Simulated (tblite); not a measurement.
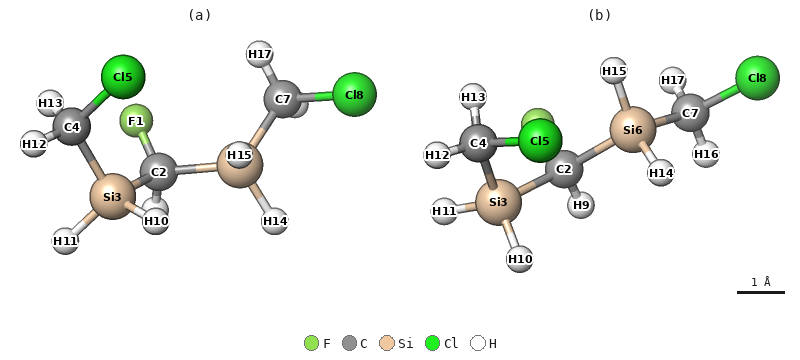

The structure of C$_{3}$H$_{9}$Cl$_{2}$FSi$_{2}$ before (left) and after (right) a relaxation, at one scale.

A ball-and-stick model, seen at a tilt.

Computed with GFN2-xTB geometry optimisation, gas phase (tblite 0.8.0). 

What changed between the two?

Answer. The largest move after the best rigid fit is that of H15, 1.98 Å. Largest moves by element: H 1.98 Å, Cl 1.57 Å, Si 0.86 Å, C 0.52 Å, F 0.19 Å. Near-neighbour distances that change, for instance: Si3–Si6 2.987 → 3.320 Å, C2–Si6 1.851 → 1.926 Å, Si6–C7 1.855 → 1.912 Å, F1–C2 1.361 → 1.406 Å. Bond angles that change, for instance: Si3–C2–Si6 106.7° → 119.6°, C2–Si6–C7 114.6° → 105.0°, F1–C2–Si6 114.4° → 106.4°. Among other motions, groups turn about C2–Si3 by about 50°, C2–Si6 by about 50°. The energy falls by 52.5 kJ/mol in 217 geometry steps. The run took 3.7 s on 1 thread of Arm Neoverse N1, with other jobs on the host.
